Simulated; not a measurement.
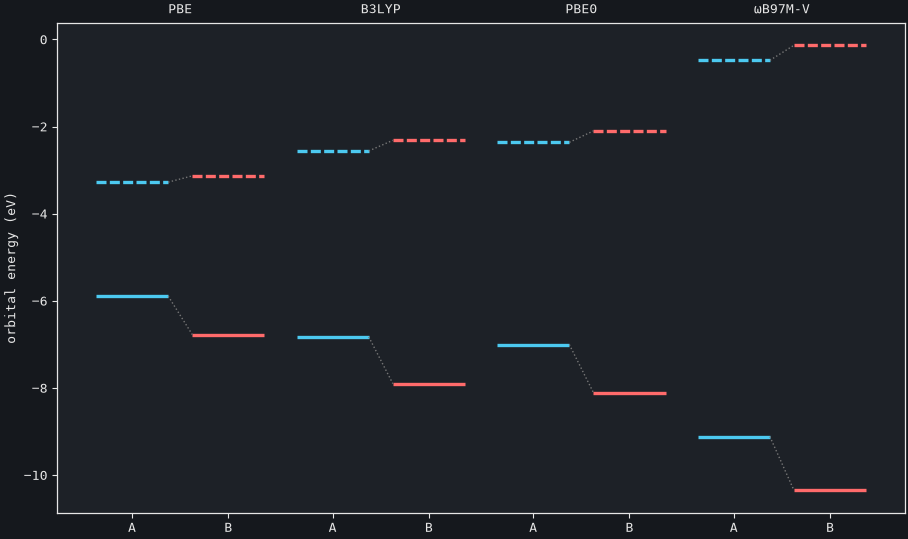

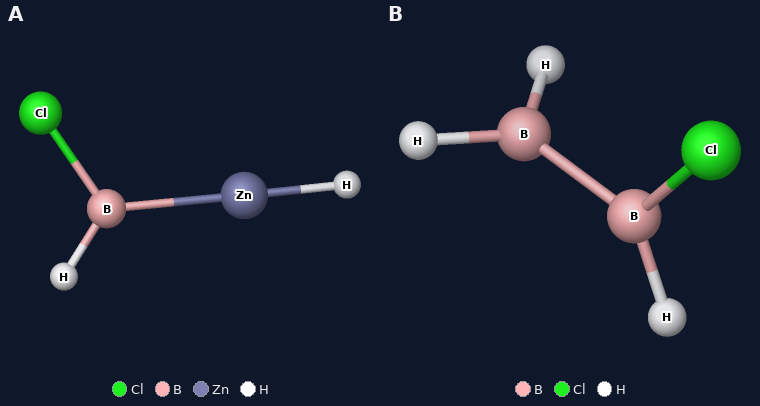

One change: A, ZnBH₂Cl (SMILES Cl[BH][ZnH]), becomes B, B₂H₃Cl (SMILES BBCl). ZnH on B is replaced by BH₂. HOMO (solid) and LUMO (dashed) computed in def2-TZVPP at PBE0-D4/def2-TZVP geometries, both minima by their frequencies, gas phase.

> What does the change do to HOMO and LUMO?

PBE: the HOMO falls by 0.88 eV, the LUMO rises by 0.15 eV, and the separation goes from 2.62 to 3.64 eV. B3LYP: the HOMO falls by 1.07 eV, the LUMO rises by 0.24 eV, and the separation goes from 4.27 to 5.58 eV. PBE0: the HOMO falls by 1.10 eV, the LUMO rises by 0.26 eV, and the separation goes from 4.64 to 6.01 eV. ωB97M-V: the HOMO falls by 1.23 eV, the LUMO rises by 0.35 eV, and the separation goes from 8.64 to 10.22 eV.

> Do the functionals agree on the effect?

They agree on the direction for both levels; the HOMO shift lies between −1.23 and −0.88 eV and the LUMO shift between 0.15 and 0.35 eV, while the separations themselves differ by up to 6.6 eV between functionals.
